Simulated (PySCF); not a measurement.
**C₃H₁₃BN₂: density, localisation and related maps**

```xyz
19

C    -1.6145   -1.3879   -0.4853
C    -1.3993    0.0748   -0.1032
B     0.0787    0.4020    0.5166
N     0.0108    2.0440    0.7776
N     1.2159    0.2304   -0.4834
C     1.9405   -1.0204   -0.4312
H    -2.6354   -1.5659   -0.8260
H    -0.9349   -1.6649   -1.2862
H    -1.4206   -2.0323    0.3694
H    -1.5820    0.6807   -0.9967
H    -2.1752    0.3475    0.6226
H     0.2732   -0.0876    1.5977
H    -0.8112    2.2468    1.3353
H    -0.0762    2.4679   -0.1400
H     0.8474    2.3775    1.2446
H     1.8909    0.9875   -0.4459
H     2.6365   -1.0874   -1.2724
H     1.2307   -1.8409   -0.5030
H     2.5148   -1.1623    0.5019
```

Geometry: GFN2-xTB.

These are results of wB97X-D/def2-SVPD, SCF density, gas phase (PySCF 2.14.0), not measurements.

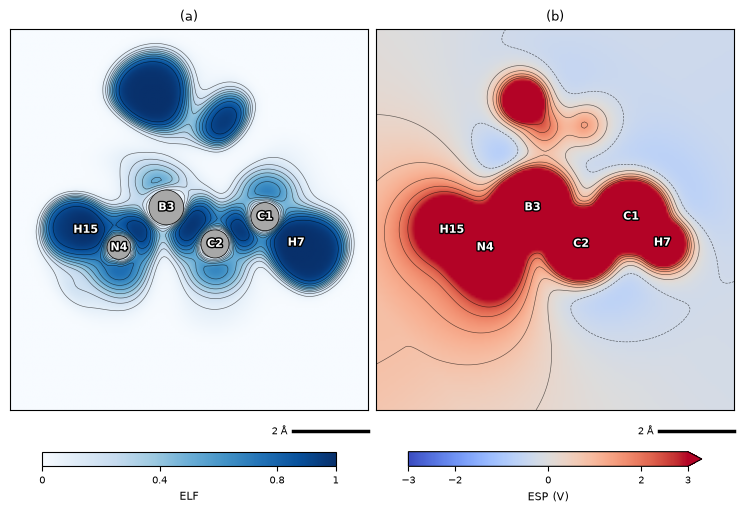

Figure 1. (a) electron localisation function; (b) electrostatic potential on the plane of atoms C2, C1 and H7. Grey discs cover the atomic cores in the ELF map.

What does the map show?

Answer.
- Atoms in the plane: C, B, N and H.
- C–C (1.53 Å): the ELF peaks at about 0.95 between the atoms; localised, covalent bonding.
- C–B (1.64 Å): the ELF peaks at about 1 between the atoms (a covalent bond).
- N–H (1.01 Å): the ELF climbs to about 1 towards the hydrogen, as it does in any bond to H; a covalent bond by its length.
- B–N (1.66 Å): the ELF peaks at about 0.95 between the atoms (a polar covalent bond).
- C–H (1.09 Å): the ELF climbs to about 1 towards the hydrogen: an ordinary covalent bond to hydrogen.
- In this plane, outside the dense part of the molecule, the potential is most negative (−0.7 V) near N5, which lies off the plane.

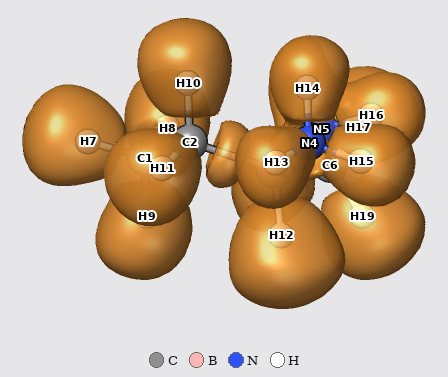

Figure 2. Isosurface of the electron localisation function at 0.75 (orange), seen from one side. Core shells and regions of very low density are left out.

What do the ELF domains correspond to?

Answer. At this value the surface marks out one region between bonded B–C atoms (shared pairs), one region between bonded C–C atoms (shared pairs), nine regions around hydrogen nuclei and two joined regions spread over several atoms (H, N), in which their bonds and any lone pairs are merged. Profiles from the grid: C–N (1.45 Å): the ELF peaks at about 0.95 between the atoms; localised, covalent bonding. B–N (1.52 Å): the ELF peaks at about 0.95 between the atoms (a polar covalent bond).

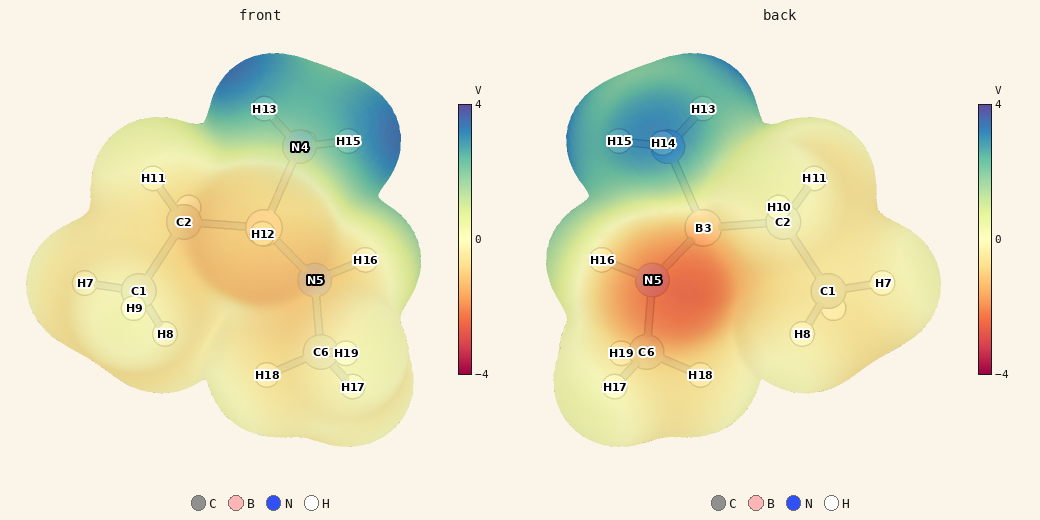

Figure 3. The electrostatic potential painted on the density surface at 0.004 e/bohr³, seen from the front and from behind; the colour scale runs from red (negative) to blue (positive).

Where is the surface potential most negative and most positive?

Answer. The most negative region (about −2.5 V) lies over N5, the most positive (about +3.5 V) over H13 and H15. N5 is a likely acceptor of a hydrogen bond.

What dipole moment does the calculation give?

Answer. Its dipole moment is 5.28 D.

Run time: the TDDFT wB97X-D/def2-SVPD run behind this (19 atoms in its input) took 23 s of wall time on one thread of AMD EPYC 9R45, with a peak memory of 0.94 GiB. The host was shared, so the time is rough.
